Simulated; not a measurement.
## Electronic structure of C2H8B2 (SMILES BC(B)C) in real space

The calculation's input:

```
crystal:
  periodic: [false, false, false]
  atoms:
    - {symbol: B, position_ang: [-1.092199, 1.029959, -0.223819]}
    - {symbol: C, position_ang: [0.185918, 0.218970, 0.105212]}
    - {symbol: B, position_ang: [-0.098194, -0.526587, 1.432972]}
    - {symbol: C, position_ang: [0.844965, -0.561839, -1.023755]}
    - {symbol: H, position_ang: [-1.654381, 0.882482, -1.272497]}
    - {symbol: H, position_ang: [-1.532879, 1.811486, 0.567939]}
    - {symbol: H, position_ang: [0.817166, 1.045231, 0.502558]}
    - {symbol: H, position_ang: [-0.427965, 0.081653, 2.409274]}
    - {symbol: H, position_ang: [0.006734, -1.719256, 1.496688]}
    - {symbol: H, position_ang: [1.069751, 0.073251, -1.883964]}
    - {symbol: H, position_ang: [1.777196, -1.034265, -0.705032]}
    - {symbol: H, position_ang: [0.180889, -1.356283, -1.371576]}
basis:
  gaussian: {orbitals: def2-TZVPP}
hamiltonian: {xc: pbe0, dispersion: d4}
output: {orbitals: {seedname: orbitals}}
```

Run with:

```sh
dft run in.yaml --threads 2 --pin off --events-out ev --progress --plain --max-ram 4352MiB
```

Geometry: PBE0-D4/def2-TZVP.

These are results of RKS PBE0-D4/def2-TZVPP, not measurements.

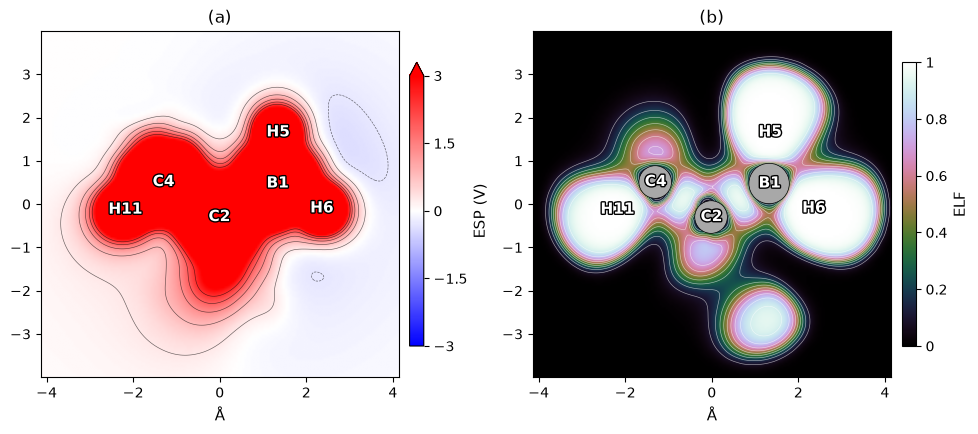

Figure 1. (a) electrostatic potential; (b) electron localisation function on the plane of atoms B1, C2 and C4. Grey discs cover the atomic cores in the ELF map.

Question: Describe what can be read from this map.

Answer: Atoms in the plane: B, C and H. C–C (1.52 Å): the ELF peaks at about 0.95 between the atoms, as expected for a covalent bond. C–B (1.55 Å): the ELF peaks at about 0.95 between the atoms; localised, covalent bonding. C–H (1.09 Å): the ELF climbs to about 1 towards the hydrogen, as it does in any bond to H; an ordinary covalent bond to hydrogen. B–H (1.20 Å): the ELF climbs to about 1 towards the hydrogen; an ordinary covalent bond to hydrogen. In this plane, outside the dense part of the molecule, the potential is most negative (−0.4 V) near H5.

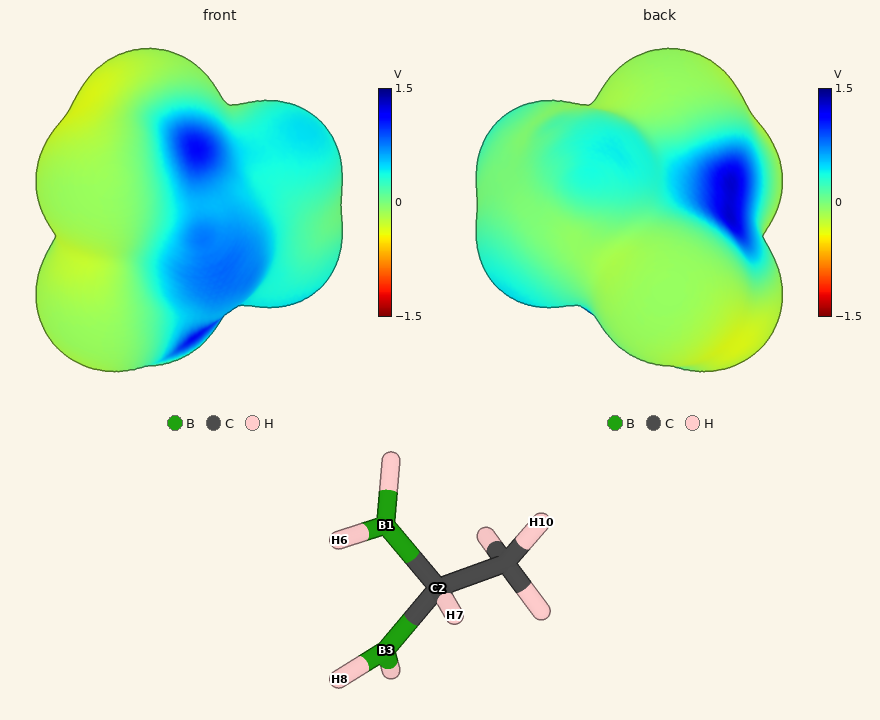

Figure 2. The molecular electrostatic potential painted on the density surface at 0.001 e/bohr³, seen from the front and from behind; the colour scale runs from red (negative) to blue (positive). The bare structure is drawn below in the same view.

Question: Which sites attract a positive test charge, and which a negative one?

Answer: A positive charge is drawn to the negative regions and a negative charge to the positive ones. The most negative region (about −0.4 V, or −9 kcal/mol for a unit charge) lies over H6, the most positive (about +1.2 V, or +28 kcal/mol for a unit charge) over B1 and B3.

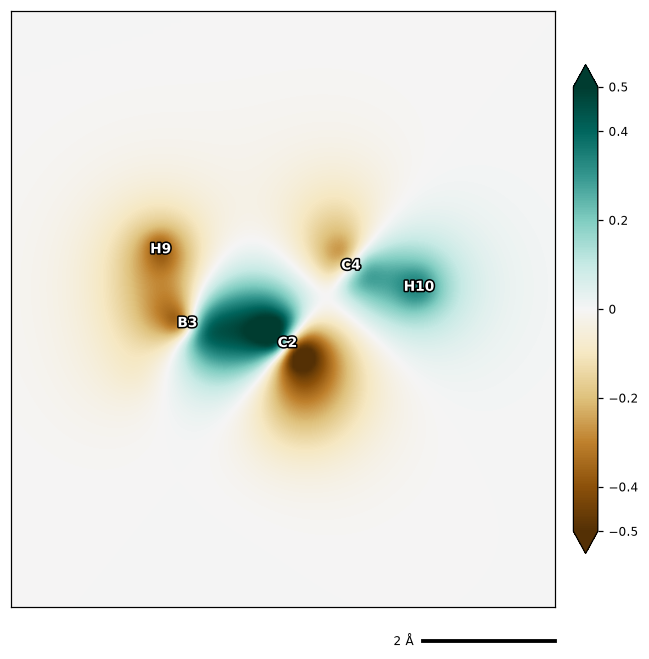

Figure 3. The HOMO on the plane of atoms C2, C4 and H10 (values in Å⁻³ᐟ²; the overall sign is arbitrary).

Question: What is the character of this orbital?

Answer: By Hirshfeld shares it lies mainly on C2 (about 30 %), B1 (about 15 %), B3 (about 15 %), C4 (about 10 %), H5 (about 5 %) and H9 (about 5 %). Its energy is −8.63 eV.

Timing: a run of the PBE0-D4/def2-TZVPP single point behind this (12 atoms in its input) took 3.7 s of wall time on 2 threads of Arm Neoverse V1. The host was shared, and the program was a development build.
